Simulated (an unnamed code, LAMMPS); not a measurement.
# Glassy 48SiO2-26Al2O3-13ZnO-13CaO (mol %) (150 atoms): a short ab initio trajectory, part 3 of 3

Wanted: a short trajectory of glassy 48SiO2-26Al2O3-13ZnO-13CaO (mol %) (150 atoms) with its pair distributions.

unnamed code; Kohn-Sham DFT, PBE, PAW (set soft_2), plane waves.

The cell: 22 Si, 24 Al, 6 Zn, 6 Ca and 92 O. The quench rate of 20 K/ps far exceeds what a furnace or splat quench reaches. The network of bonds at the start is that of the classical potential that made the cell. The Brillouin zone is sampled at Γ only, in a cell whose shortest periodic width is 12 Å.

So far, density (g/cm³): step 5 (local order late in the run) 3.00.

## (6) Single point at the last frame

The last frame is solved once more, with the analyses that the dynamics left out.

input.yaml

```yaml
crystal:
  lattice:
    - [12.3086, 0.0, 0.0]
    - [0.0, 12.3086, 0.0]
    - [0.0, 0.0, 12.3086]
  atoms:
    - { symbol: Si, position: [0.14789, 0.93184, 0.91592] }
    - { symbol: Si, position: [0.46082, 0.9402, 0.35727] }
    - { symbol: Si, position: [0.70107, 0.29451, 0.43938] }
    - { symbol: Si, position: [0.89057, 0.65084, 0.50783] }
    - { symbol: Si, position: [0.71009, 0.17122, 0.23028] }
    - { symbol: Si, position: [0.75911, 0.45118, 0.9502] }
    - { symbol: Si, position: [0.71719, 0.54434, 0.36519] }
    - { symbol: Si, position: [0.29923, 0.21727, 0.00594] }
    - { symbol: Si, position: [0.13769, 0.92079, 0.46635] }
    - { symbol: Si, position: [0.51201, 0.05648, 0.82707] }
    - { symbol: Si, position: [0.24295, 0.75081, 0.01853] }
    - { symbol: Si, position: [0.61538, 0.95068, 0.54811] }
    - { symbol: Si, position: [0.11412, 0.83517, 0.22757] }
    - { symbol: Si, position: [0.34863, 0.17247, 0.33026] }
    - { symbol: Si, position: [0.19991, 0.41003, 0.09968] }
    - { symbol: Si, position: [0.94886, 0.20094, 0.80947] }
    - { symbol: Si, position: [0.94436, 0.22385, 0.21728] }
    - { symbol: Si, position: [0.07891, 0.37909, 0.53857] }
    - { symbol: Si, position: [0.82065, 0.87516, 0.40193] }
    - { symbol: Si, position: [0.07228, 0.40646, 0.77908] }
    - { symbol: Si, position: [0.65051, 0.87049, 0.92822] }
    - { symbol: Si, position: [0.49896, 0.60503, 0.4522] }
    - { symbol: Al, position: [0.52707, 0.40046, 0.60283] }
    - { symbol: Al, position: [0.58281, 0.94885, 0.16448] }
    - { symbol: Al, position: [0.2873, 0.65361, 0.7622] }
    - { symbol: Al, position: [0.90171, 0.83401, 0.8587] }
    - { symbol: Al, position: [0.97011, 0.98013, 0.64767] }
    - { symbol: Al, position: [0.15064, 0.61641, 0.54523] }
    - { symbol: Al, position: [0.18898, 0.11849, 0.77774] }
    - { symbol: Al, position: [0.1668, 0.09406, 0.16213] }
    - { symbol: Al, position: [0.36095, 0.97702, 0.02314] }
    - { symbol: Al, position: [0.97204, 0.45209, 0.1105] }
    [... 112 atom lines left out ...]
    - { symbol: O, position: [0.85654, 0.76784, 0.4768] }
    - { symbol: O, position: [0.23716, 0.65689, 0.4503] }
    - { symbol: O, position: [0.16864, 0.47225, 0.52874] }
    - { symbol: O, position: [0.37142, 0.71857, 0.07484] }
    - { symbol: O, position: [0.37287, 0.83567, 0.34193] }
    - { symbol: O, position: [0.97974, 0.41819, 0.4557] }
kpoints:
  mp_grid: { grid: [1, 1, 1] }
hamiltonian:
  xc: pbe
scf:
  occupations: { method: fixed }
output:
  forces: true
  stress: true
  populations: true
  dos:
    method: { smearing: { sigma: 0.1 } }
    de: 0.1
    projected: { site_lists: { Al: [Al], Ca: [Ca], O: [O], Si: [Si], Zn: [Zn] } }
  eigenvalues: true
  write_density: true
  write_potential: true
  volumetric_format: npy
```

Started as:

```
dft run input.yaml --threads 4 --pin off --max-ram 8192MiB --backend cpu --events-out ev --progress --plain --runs-dir out
```

Numbers of over 12 decimals in the logs are rounded to 6 here.

What it wrote:

```text
[...]
Crystal: 150 atoms, lattice volume = 1864.773 Å³
Basis set: ecut = 420 eV, 36377 PW (Γ), exchange–correlation on 180×180×180 points (8 copies of the dense FFT grid, shifted against one another)
Bands: 572, of which v1, the nominal top of the filled ones, is band 422 counted from 1 (421 counted from 0)
Symmetry: 1 space group operations
[...]
k-points: 1
[...]
SCF iter   1: F=—  HF=-110068.323195 eV  |F-HF|=—  |Δ(HF+E_count)|=         —  Δρ=2.45e-3  dr2=1.65e-1  ethr=1.77e-3  ⟨swp⟩=5.0  Hψ=2069  notcnv=0  defer=148
[...]
SCF iter  10: F=-110068.317039 eV  HF=-110068.317039 eV  |F-HF|=6.69e-9  |Δ(HF+E_count)|=   9.76e-8  Δρ=1.52e-6  dr2=3.84e-8  ethr=1.18e-11  ⟨swp⟩=22.0  Hψ=5770  notcnv=0
SCF 1 converged in 10 iterations: F = -110068.317039 eV  dr2 = 3.84e-8
[...]
SCF converged after 10 iterations
Free energy (F): -110068.317039 eV
[...]
Internal energy: -110068.317039 eV  (E = F + TS)
E sigma→0 (E₀):  -110068.317039 eV
Fermi energy:    5.206744 eV
[...]
--- Forces (eV/Å), atoms counted from 1 ---
  atom   1  Si     1.19263520     1.47320347    -0.63947059
  atom   2  Si     0.24278198    -0.08149789    -0.10559429
  atom   3  Si    -1.13119443    -1.25989755     3.94253903
  atom   4  Si     0.33581762    -3.42312403    -0.26314905
  atom   5  Si    -0.49082248    -1.42761786    -1.81704658
  atom   6  Si    -0.31830329    -1.97696519    -3.55763677
  atom   7  Si     2.22435280     1.39116572     4.52595777
  atom   8  Si     0.42340761    -1.95697154    -1.79195499
  atom   9  Si    -1.31868053    -1.62565825    -0.16996588
  atom  10  Si     1.82963430     1.39864802    -1.60090514
  atom  11  Si     2.96909287    -3.64522182     1.21151275
  atom  12  Si     0.62512244     0.96714082     0.20769032
  atom  13  Si    -2.25713743     0.50536441    -0.75888621
  atom  14  Si    -0.88727429     0.42513884    -2.44592435
[...]
atom 149  O      0.62469566     1.72645842    -1.37561248
  atom 150  O      0.80307445    -1.66849225     1.81926736
  max |Σ_I F_I| component: 1.37e-4 eV/Å
--- Stress (GPa, compression-positive) ---
        2.434468      -1.750619      -1.496932
       -1.750627       4.019087      -1.475310
       -1.496925      -1.475308       2.508745
  P = ⅓ Tr σ = 2.9874 GPa (29.874 kbar)
--- Band table (eV) ---
[...]
--- Löwdin populations: 150 sites ---
  site symbol       q [e]
     0     Si      2.3001
     1     Si      2.3232
     2     Si      2.3692
[...]
149      O      6.9799
  spilling = 0.011182 (of n_electrons = 844.000000)
```

Elapsed: 47 s, on 4 threads of Arm Neoverse V2, shared host; peak memory 3 GiB; 3.1 min of CPU time.

Read from the output:

```yaml
free_energy: -110068.3170 eV
free_energy_per_atom: -733.7888 eV/atom
scf_cycles: 10
pressure: 2.987 GPa
r_m_s_force_component: 1.31 eV/Å
longest_force: 5.258 eV/Å
fermi_energy: 5.207 eV
spacing_of_highest_filled_and_lowest_empty_level: 2.353 eV
spilling_of_the_projection: 0.01118
```

Neighbours are counted within 2.23 Å (O-Al), 2.16 Å (O-Si), 2.93 Å (O-Ca), 2.48 Å (O-Zn), the cutoffs taken from the dynamics.

Length of the force by element and coordination:

```tsv
element	coordination	atoms	mean length of the force (eV/Å)	spread	least	most
Al	all	24	1.82	0.741	0.427	3.68
Al	3	1	1.82	0	1.82	1.82
Al	4	23	1.82	0.757	0.427	3.68
Ca	all	6	1.38	0.692	0.624	2.35
Ca	5	2	1.46	0.838	0.624	2.30
Ca	6	3	1.38	0.689	0.831	2.35
Ca	7	1	1.20	0	1.20	1.20
O	all	92	1.93	1.04	0.437	5.12
O	2	34	1.74	0.761	0.437	3.72
O	3	56	2.05	1.17	0.439	5.12
O	4	2	2.04	0.399	1.64	2.44
Si	all	22	2.83	1.34	0.277	5.26
Zn	all	6	1.03	0.315	0.720	1.56
Zn	4	4	0.970	0.227	0.782	1.35
Zn	5	2	1.14	0.418	0.720	1.56
```

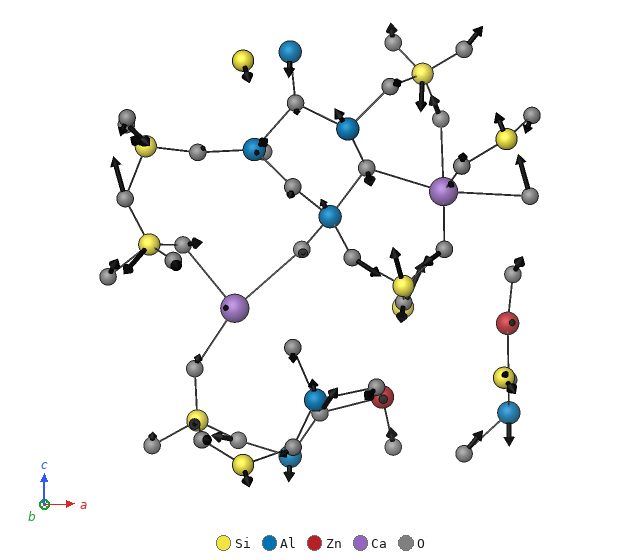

Forces as arrows; the longest in the cell is 5.26 eV/Å. Drawn is a slice 4 Å thick, seen along the normal of the ac plane. Bonds to atoms that aren't drawn are left out.

Löwdin charges by element and coordination (they lack the spilled electrons, 0.063 e an atom on average):

```tsv
element	coordination	atoms	mean charge (e)	spread	least	most
Al	all	24	1.31	0.0442	1.20	1.38
Al	3	1	1.31	0	1.31	1.31
Al	4	23	1.31	0.0452	1.20	1.38
Ca	all	6	1.80	0.0164	1.77	1.82
Ca	5	2	1.81	0.0024	1.81	1.81
Ca	6	3	1.80	0.0209	1.77	1.82
Ca	7	1	1.81	0	1.81	1.81
O	all	92	-0.861	0.0699	-1.02	-0.717
O	2	34	-0.818	0.0586	-0.994	-0.717
O	3	56	-0.883	0.0635	-1.02	-0.763
O	4	2	-0.952	0.0061	-0.958	-0.946
Si	all	22	1.69	0.038	1.59	1.75
Zn	all	6	1.53	0.0177	1.51	1.55
Zn	4	4	1.52	0.012	1.51	1.54
Zn	5	2	1.54	0.0101	1.53	1.55
```

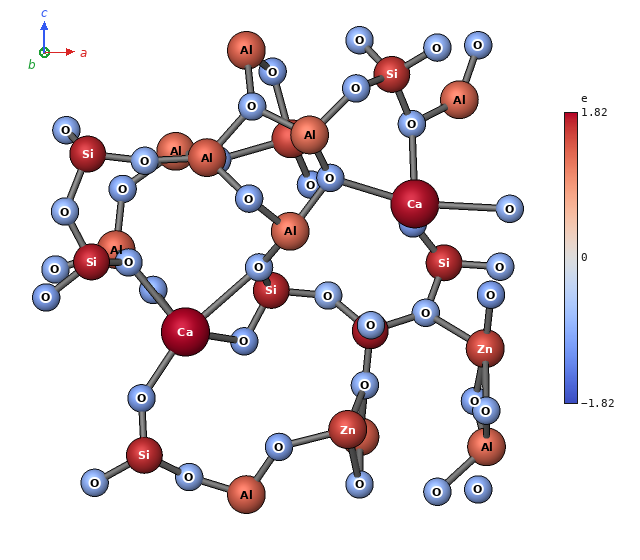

Atoms coloured by Löwdin charge. Drawn is a slice 4 Å thick, seen along the normal of the ac plane. Bonds to atoms that aren't drawn are left out.

Density of states as counts of states in windows of 1 eV (from the Fermi level), total and the larger projections:

```tsv
from (eV)	to (eV)	total	O p	Zn d	O s
-18	-17	52.3	0.5	0.1	41.6
-17	-16	14.8	0.2	0.0	11.3
-16	-15	0.8	0.0	0.0	0.6
-15	-11	0.0	0.0	0.0	0.0
-11	-10	2.2	1.5	0.0	0.1
-10	-9	11.2	7.5	0.1	0.6
-9	-8	18.4	12.5	0.4	0.9
-8	-7	33.4	22.3	3.5	0.9
-7	-6	61.0	37.4	12.6	1.1
-6	-5	90.4	51.9	25.5	1.8
-5	-4	86.4	64.4	9.4	2.0
-4	-3	97.2	84.1	3.3	1.6
-3	-2	110.3	100.8	2.2	1.2
-2	-1	82.8	76.8	2.0	0.6
-1	0	18.1	16.9	0.3	0.1
0	1	0.5	0.5	0.0	0.0
1	2	0.0	0.0	0.0	0.0
2	3	3.3	0.5	0.0	0.6
3	4	7.0	1.3	0.0	1.0
4	5	20.7	2.8	0.0	2.4
```

With fixed occupations the program's Fermi level is the highest filled level; weight inside the gap is the broadening of levels at its edges.

Between -26 and -18 eV lie 152 more states.

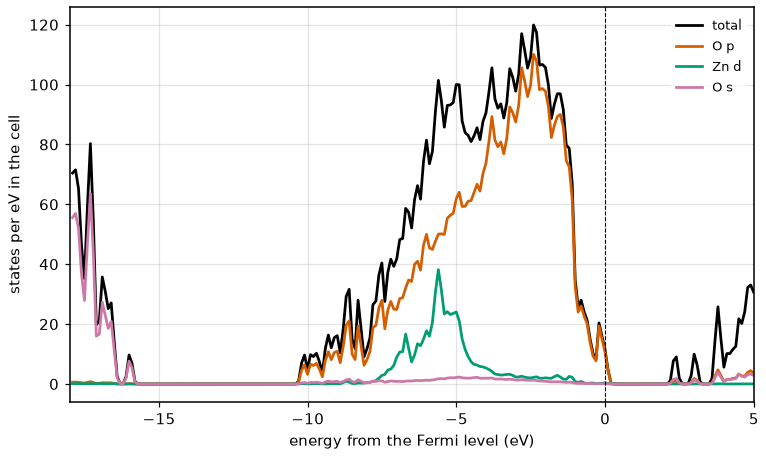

Total and projected density of states, with the broadening of the input.

The levels nearest the highest filled one (over half full), pooled over k-points and spins:

```tsv
level less the highest filled one (eV)	occupation
-0.657	2
-0.587	2
-0.445	2
-0.195	2
-0.179	2
0	2
2.35	0
3.02	0
3.75	0
3.77	0
3.87	0
4.12	0
```

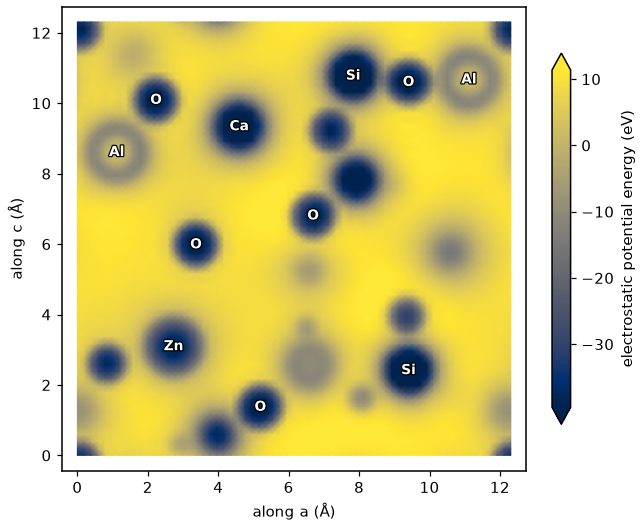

Electrostatic potential energy in the ac plane at fractional y = 0.406, with atoms of Si and Al and Zn and Ca and O within 0.2 Å of it. With pseudopotentials it is smooth inside the atoms' cores, unlike the true potential. The map starts off the cell's origin, so that atoms lie inside it.

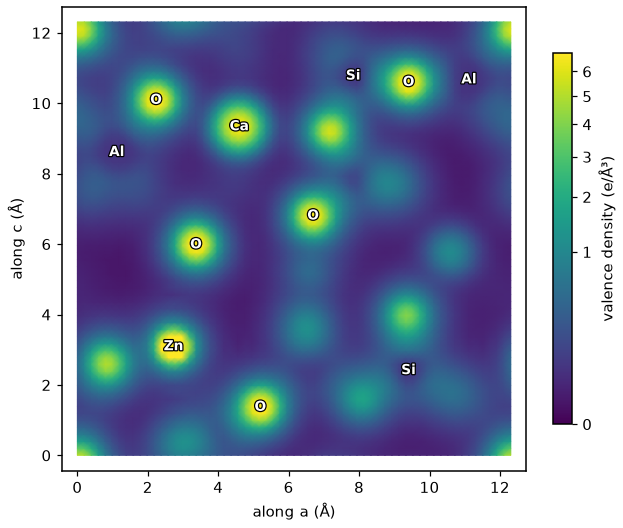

Valence density in the ac plane at fractional y = 0.406, with atoms of Si and Al and Zn and Ca and O within 0.2 Å of it. It is the smooth field of the valence electrons, not physical close to the nuclei. The map starts off the cell's origin, so that atoms lie inside it. The colour scale is stretched toward low values.

Mean Löwdin charges: Al +1.31, Ca +1.80, O -0.86, Si +1.69, Zn +1.53 e (they miss 1.1 % of the electrons, so they add up to more than the cell's charge).

Local excerpt of 8 atoms (numbers count through the whole input) about Zn50, one of the 6 Zn atoms; x, y, z are measured from there.

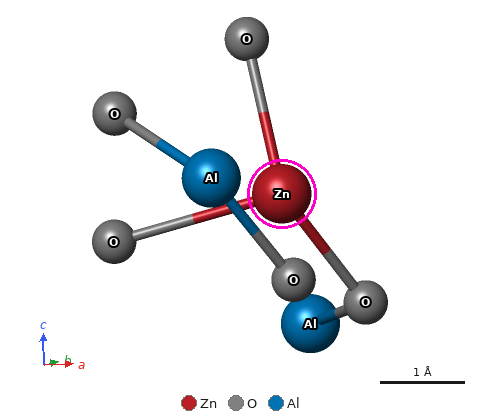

The atoms of the table, within 3.0 Å (arrows a, b, c point along x, y, z); some may hide others; the central atom is ringed.

```tsv
atom	x	y	z	distance (Å)	bonds	Löwdin charge (e)	Fx	Fy	Fz (eV/Å)
Zn50	0.00	0.00	0.00	0.00	4	1.51	-0.55	-0.55	0.24
O74	0.63	1.03	-1.36	1.82	3	-1.02	-0.05	0.19	0.39
O63	-0.49	0.22	1.84	1.92	3	-0.94	0.28	0.50	-1.13
O64	-2.06	-0.30	-0.55	2.15	3	-0.92	-0.46	0.40	-0.09
O80	0.95	-2.01	-0.91	2.41	4	-0.95	0.52	1.53	-1.82
O128	-1.23	-2.22	1.10	2.76	3	-0.85	0.07	-0.40	-0.70
Al44	-0.59	2.23	-1.69	2.86	4	1.20	0.23	0.12	-0.54
Al40	0.31	-2.96	0.36	3.00	4	1.24	-1.07	-0.49	1.68
```

The column of bonds counts only the pairs O-Al within 2.23 Å, O-Si within 2.16 Å, O-Ca within 2.93 Å, O-Zn within 2.48 Å; other neighbours, such as metal atoms beside each other in a compound, aren't counted, and periodic images can show an atom twice.

## (7) Outcome

- mean temperature, second half: 747.9 K
- temperature swing, second half: 42.92 K
- slope of the conserved energy against time, by least squares: 0.0596 meV/atom/ps
- free energy per atom: -733.7888 eV/atom
- pressure: 2.987 GPa
- r.m.s. force component: 1.31 eV/Å
- gap (highest filled to lowest empty level): 2.353 eV
- wall time of the 3 DFT runs: 33 min

In words: Over the second half of 116 fs the temperature averages 748 K with swings of 43 K r.m.s. The conserved energy stays within 0.12 meV/atom, peak to peak. The mean temperature of 748 K lies well off the 900 K of the input: without a thermostat, part of the starting kinetic energy flows into potential energy (about half from a start near a minimum). The count of bonds goes from 243 in the first frame to 244 in the last, by one set of cutoffs: 4 pairs passed out of them and 5 came within. The run spans 0.12 ps, too short for its means to be equilibrium values. Counting bonds as in the table, 96 % of Al atoms have 4, 50 % of Ca atoms have 6, 61 % of O atoms have 3 and all Si atoms have 4 bonded neighbours. Counting bonds to Si and Al alone, not to Zn, 82 % of the oxygens join two of these atoms and 10 % one; 9 % join three.

Between filled and empty levels lie 2.35 eV (at Γ alone); a semilocal functional tends to put such gaps too low. In a disordered cell it changes from sample to sample, and tail or defect levels can set it.

What to keep in mind: The starting topology of bonds comes from the classical model; in DFT 4 of its 243 bonded pairs passed out of the cutoffs and 5 came within them. The pressure of 3.0 GPa is that of one thermal frame at a volume set beforehand, without the kinetic term.

[Logs are printed without paths, hosts, clocks, repeated set-up lines and the standing remarks that a program may print on its own settings, such as how far it seeks lower states.]

[Hosts, paths, dates, database ids (printed as entryN), source tags and the programs' standing remarks are cut or masked in the printed files.]
